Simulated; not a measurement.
## Single-point calculation, with input and output: CH5O2Si (charge −1)

- system: CH5O2Si, charge −1, SMILES O=[SiH2].C[O-]
- method: B3LYP/6-311+G**, RKS

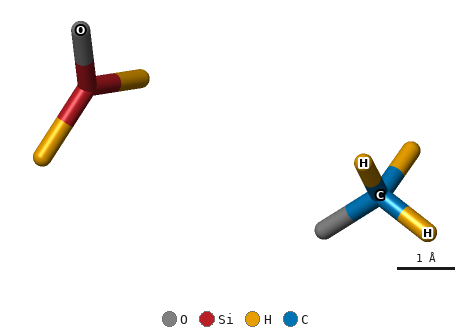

**Figure 1.** The structure as given in the input (stick view, seen at a tilt).

**Key numbers**

| quantity | value |
| --- | --- |
| outcome | converged |
| total energy | −481.111009 hartree |
| basis functions | 127 |
| SCF solution under orbital rotations | stable |
| hardware | 1 thread of Intel Xeon @ 2.50GHz (Skylake/Cascade Lake), 189 GiB of memory available, shared host |
| wall time | 25 s |
| peak memory | 0.23 GiB |

**The input**
```yaml
crystal:
  periodic: [false, false, false]
  atoms:
    - {symbol: O, position_ang: [-0.283200, 0.413500, 1.469520]}
    - {symbol: Si, position_ang: [-0.006700, 0.009800, 0.034920]}
    - {symbol: H, position_ang: [0.439900, -1.346000, -0.376180]}
    - {symbol: H, position_ang: [-0.150000, 0.922700, -1.128280]}
    - {symbol: C, position_ang: [-5.174940, -3.073350, -0.040210]}
    - {symbol: O, position_ang: [-4.535230, -2.361430, -0.961140]}
    - {symbol: H, position_ang: [-4.621640, -3.987030, 0.350460]}
    - {symbol: H, position_ang: [-6.175750, -3.508990, -0.359470]}
    - {symbol: H, position_ang: [-5.441300, -2.518710, 0.916250]}
basis:
  gaussian: {orbitals: 6-311+G_st__st_.json}
total_charge: -1
hamiltonian: {xc: {name: B3LYP}}
```

Launch command:
```bash
dft run job.yaml --threads 1 --pin off --max-ram 2610MiB --events-out events.jsonl --progress --plain --runs-dir runs
```

**Output**
```
Functional definition: B3LYP
  name "B3LYP"
  parameter a0 = 0.2
  parameter ax = 0.72
  parameter ac = 0.81
  exchange = (1 - a0 - ax)*slater_x + ax*b88_x + a0*exact_x
  correlation = (1 - ac)*vwn_rpa_c + ac*lyp_c
1028 factors; their error is unknown
mean field evaluation 1: about -13084.4852 eV, gradient 5.8e1 eV
mean field evaluation 2: about -12915.2604 eV, gradient 1.9e2 eV
mean field evaluation 4: about -13091.2968 eV, gradient 9.5e0 eV
mean field evaluation 8: about -13067.3041 eV, gradient 6.6e1 eV
mean field evaluation 16: about -13091.6971 eV, gradient 2.2e-2 eV
mean field evaluation 32: about -13091.0878 eV, gradient 9.2e0 eV
mean field -13091.69710973 eV, -481.1109949114 hartree, gradient 1.0e-5 eV, S^2 0.000000; 4 other end points of the search recorded, 0 dependent functions left out
reference -13091.69749981 eV, -481.1110092466 hartree; 21, 21 occupied and 106, 106 virtual orbitals, 1028 factors
Total energy: -13091.69749981 eV, -481.1110092466 hartree
```
